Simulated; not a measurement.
# Single-point calculation, with input and output: Ca₃W

The run: single-point calculation of Ca₃W (I4/mmm, 4 atoms in the cell). Method and program: DFT PBE, scalar-relativistic, plane waves, PAW, no spin polarisation.

The structure was built on a prototype by a generator; it need not be a known phase. It belongs to a series of runs on one base structure; here: TiAl3 (D0_22) type (I4/mmm, No. 139).

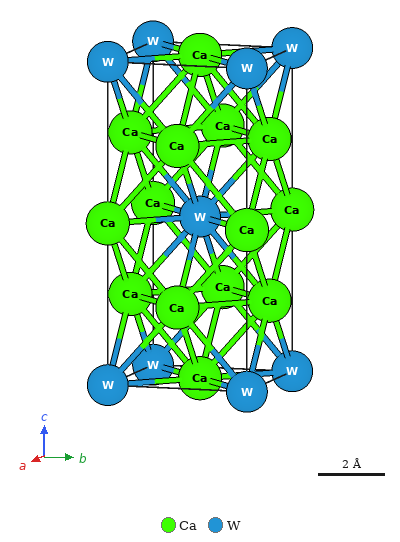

Figure 1. The structure as given in the input (ball-and-stick view of the cell 2 times as large as that of the calculation, set on its symmetry axes, seen slightly off an axis). Near neighbours in the crystal (not all of them lie inside the picture): Ca has 8 Ca at 3.17 to 3.37 Å and 4 W at 3.17 to 3.37 Å; W has 12 Ca at 3.17 to 3.37 Å.

## The input
```yaml
crystal:
  lattice:
    - [-2.244888819, 2.244888819, 5.0145568425]
    - [2.244888819, -2.244888819, 5.0145568425]
    - [2.244888819, 2.244888819, -5.0145568425]
  atoms:
    - { symbol: Ca, position: [0.5, 0.5, 0.0] }
    - { symbol: Ca, position: [0.25, 0.75, 0.5] }
    - { symbol: Ca, position: [0.75, 0.25, 0.5] }
    - { symbol: W, position: [0.0, 0.0, 0.0] }
basis:
  ecutwfc: 420
kpoints:
  mp_grid: { grid: [6, 6, 6] }
hamiltonian:
  xc: pbe
scf:
  occupations: { method: gaussian, width: 0.1 }
  lower_state_search: "off"
output:
  forces: true
  stress: true
  eigenvalues: true
```

Run on 1 thread of Intel Xeon @ 2.50GHz (Skylake/Cascade Lake), 192 GiB of memory available, shared host.

Run as:
```bash
dft run input.yaml --threads 1 --pin off --max-ram 2560MiB --backend cpu --events-out ev --progress --plain --runs-dir out
```

## Log
```
Engine: dft, x86_64-unknown-linux-gnu
Pseudopotentials: kind: paw
Pseudopotential: Ca, paw, valence charge 10, recommended cutoff 420 eV (normal), Ca.paw
Pseudopotential: W, paw, valence charge 14, recommended cutoff 420 eV (normal), W.paw
Functional definition: PBE
  parameter kappa = 0.804
  parameter beta = 0.06672455060314922
  exchange = pbe_x(kappa = kappa, mu = beta*pi^2/3)
  correlation = pbe_c(beta = beta)
Crystal: 4 atoms, lattice volume = 101.084 Å³
Basis set: ecut = 420 eV, 1985 PW (Γ), exchange–correlation on 80×80×80 points (8 copies of the dense FFT grid, shifted against one another)
Bands: 27, of which v1, the nominal top of the filled ones, is band 22 counted from 1 (21 counted from 0)
Symmetry: 16 space group operations
Space group: I4/mmm (ITA 139), of the structure as read, at distance tolerance 4.7e-5 Å
k-points: 30 of 216
Non-local potential: Ca, projectors of the file, l = 0: 3, l = 1: 2, l = 2: 2
Non-local potential: W, projectors of the file, l = 0: 3, l = 1: 2, l = 2: 2, l = 3: 1
PAW form: soft (Blöchl's): semilocal exchange-correlation on the pseudo side does not see the compensation charge
PAW one-centre angular grid: Ca, 110 points (default); XC on 64 Gauss nodes
PAW one-centre angular grid: W, 590 points (default); XC on 64 Gauss nodes
Initial density: superposition of atomic densities (neutral atoms: chi_scale 0, normalization atom), corrected by the library's trained network
Initial wavefunctions: pseudopotential atomic-orbital guess
Functional: x = pbe(κ = 0.804, μ = 0.2195149727645171), c = pbe(β = 0.06672455060314922)
SCF iter   1: F=—  HF=-15831.233912 eV  |F-HF|=—  |Δ(HF+E_count)|=         —  Δρ=5.75e-3  dr2=6.24e-2  ethr=1.77e-3  ⟨swp⟩=6.6  Hψ=4080  notcnv=0
preconditioner: auto → Kerker (q_TF=auto, 2.375 Å⁻¹)  [metal: Δε(μ)=0.004 eV  Ē_g=2.414 eV  σ=0.100 eV  W_gap=0.02  n_scr=30 (ndim 8)  ℏωp=12.8 eV  f_vac=0.000  D(μ)=10.23/eV (n_scr^D=130)]
SCF iter   2: F=—  HF=-15831.228913 eV  |F-HF|=—  |Δ(HF+E_count)|=   5.00e-3  Δρ=2.48e-3  dr2=9.51e-3  ethr=1.42e-4  ⟨swp⟩=1.0  Hψ=1050  notcnv=0
SCF iter   3: F=—  HF=-15831.227547 eV  |F-HF|=—  |Δ(HF+E_count)|=   1.37e-3  Δρ=9.30e-4  dr2=1.35e-3  ethr=2.16e-5  ⟨swp⟩=2.0  Hψ=926  notcnv=0
SCF iter   4: F=—  HF=-15831.227344 eV  |F-HF|=—  |Δ(HF+E_count)|=   2.03e-4  Δρ=1.62e-4  dr2=3.37e-5  ethr=3.07e-6  ⟨swp⟩=2.0  Hψ=967  notcnv=0
SCF iter   5: F=—  HF=-15831.227346 eV  |F-HF|=—  |Δ(HF+E_count)|=   1.46e-6  Δρ=4.72e-5  dr2=2.24e-6  ethr=7.66e-8  ⟨swp⟩=2.0  Hψ=965  notcnv=0
SCF iter   6: F=—  HF=-15831.227346 eV  |F-HF|=—  |Δ(HF+E_count)|=   3.65e-8  Δρ=1.82e-5  dr2=2.08e-7  ethr=5.10e-9  ⟨swp⟩=2.2  Hψ=1064  notcnv=0
SCF iter   7: F=-15831.227346 eV  HF=-15831.227346 eV  |F-HF|=6.35e-9  |Δ(HF+E_count)|=   2.68e-8  Δρ=3.00e-6  dr2=1.48e-8  ethr=2.27e-10  ⟨swp⟩=5.4  Hψ=2944  notcnv=0
SCF 1 converged in 7 iterations: F = -15831.227346 eV  dr2 = 1.48e-8
  greatest PAW one-centre occupation: 1.000 electrons in one spin orbital (limit 2), on the W atom at site 3 (counted from 0), in its partial waves of l = 0
```

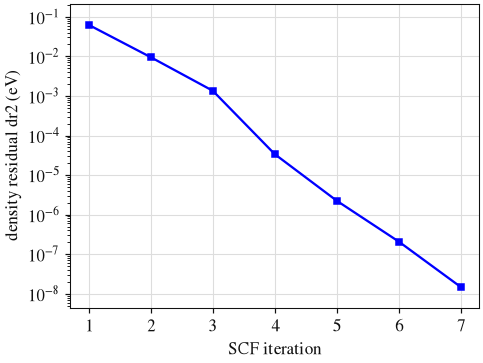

Figure 2. Convergence of the self-consistent field: density residual dr2 against the SCF iteration. The residual falls at every step.

```
SCF converged after 7 iterations
Free energy (F): -15831.227346 eV
Harris-Foulkes:  -15831.227346 eV  (|F-HF|=6.35e-9)
Internal energy: -15831.175819 eV  (E = F + TS)
E sigma→0 (E₀):  -15831.201582 eV
Entropy (-TS):   -0.051526 eV (-12.882 meV/atom)
Fermi energy:    9.798229 eV
--- Per-component energies (eV) ---
  E_band       = -582.405533
  E_kinetic    = 1286.716299
  E_local      = -3062.835853  (includes V_loc(G=0)·N_el)
  E_nonlocal   = 197.962206
  E_hartree    = 1032.636903
  E_xc         = -676.540010
  E_vxc        = -749.765137  (∫ρ·V_xc dr)
  E_paw        = -11138.573313  (= ΣΔE_a)
  E_vpaw       = -319.755005  (= ΣTr[D̂ρ^β])
  E_aug_tail   = -0.000082  (compensation charges beyond the density's cutoff)
  E_ewald      = -3470.541968
  E_smearing   = -0.051526  (= −TS)
  E_closure    = -0.000000  (closes the sum)
  Σ components = -15831.227346   (vs F -15831.227346, Δ=0.00e0)
--- Forces (eV/Å), atoms counted from 1 ---
  atom   1  Ca     0.00000000    -0.00000000    -0.00000000
  atom   2  Ca     0.00000000    -0.00000000     0.00000000
  atom   3  Ca     0.00000000     0.00000000     0.00000000
  atom   4  W      0.00000000     0.00000000    -0.00000000
  max |Σ_I F_I| component: 6.94e-18 eV/Å
--- Stress (GPa, compression-positive) ---
        6.451058       0.000000       0.000000
        0.000000       6.451058       0.000000
        0.000000       0.000000       0.969329
  P = ⅓ Tr σ = 4.6238 GPa (46.238 kbar)
--- Band table (eV; the first three rows and the last of 30) ---
  k-point 0: bands = ["-63.3735", "-30.7575", "-30.6280", "-30.3409", "-27.6244", "-27.6244", "-27.5516", "-12.0508", "-12.0508", "-11.9184", "-11.6268", "-11.5955", "-11.5955", "-11.4053", "-11.3517", "-11.3517", "4.8100", "8.2326", "8.6933", "9.2771", "9.6877", "9.7801", "9.7801", "11.3272", "11.3272", "11.6533", "11.7096"]
  k-point 1: bands = ["-63.3735", "-30.7408", "-30.6433", "-30.3423", "-27.6252", "-27.6237", "-27.5514", "-12.0933", "-11.9238", "-11.8657", "-11.7310", "-11.6746", "-11.5741", "-11.4200", "-11.3729", "-11.3325", "5.3312", "8.6387", "9.0154", "9.3842", "9.4376", "9.7751", "10.0500", "10.1343", "11.4420", "11.5555", "12.1580"]
  k-point 2: bands = ["-63.3735", "-30.7067", "-30.6737", "-30.3443", "-27.6267", "-27.6248", "-27.5512", "-12.1590", "-12.0046", "-11.7611", "-11.7457", "-11.6619", "-11.5425", "-11.4671", "-11.3891", "-11.3068", "6.6300", "8.6331", "8.6497", "9.5077", "9.6735", "9.7445", "9.8485", "10.4906", "11.2614", "11.5979", "11.6170"]
  k-point 29: bands = ["-63.3735", "-30.7533", "-30.6282", "-30.3464", "-27.6244", "-27.6244", "-27.5498", "-12.0675", "-12.0675", "-11.7714", "-11.6204", "-11.5782", "-11.5782", "-11.5734", "-11.3490", "-11.3490", "6.0873", "7.1737", "8.2246", "8.4867", "9.1831", "9.1831", "9.5432", "10.9387", "11.4921", "12.5455", "13.1551"]
```

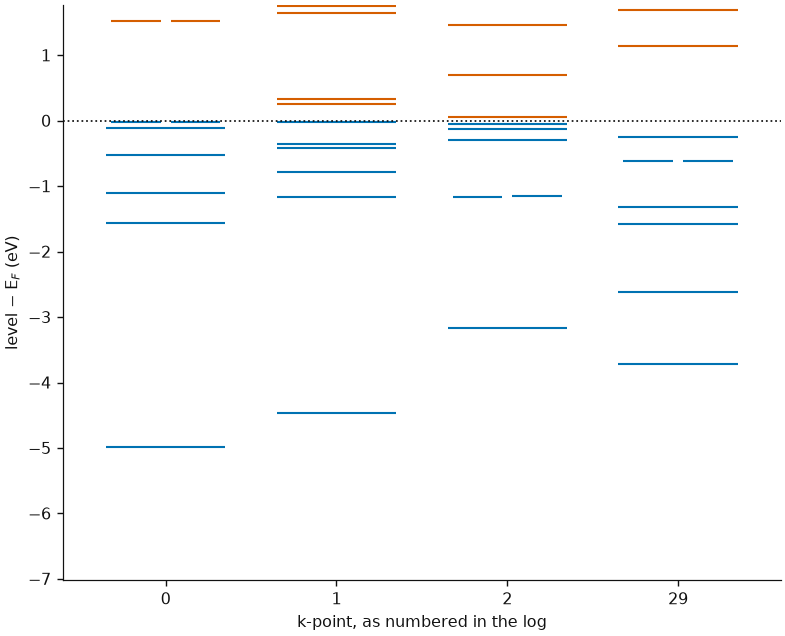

Figure 3. Kohn–Sham levels near the Fermi level (dotted) at the few k-points that the log prints; levels within 0.02 eV of each other stand side by side. The system is metallic on the full mesh.

## Summary

```csv
quantity,value
outcome,converged
space group (tolerance 0.01 Å),I4/mmm (139)
electrons treated,44
free energy,−15831.2273 eV
Fermi energy,9.798 eV
gap on the k-point mesh,none (metallic)
pressure,4.62 GPa
largest force (length of the vector),under 0.001 eV/Å
wall time,4.8 s
peak memory,0.46 GiB
```

## Remarks

Spin–orbit coupling is left out, which matters for W.
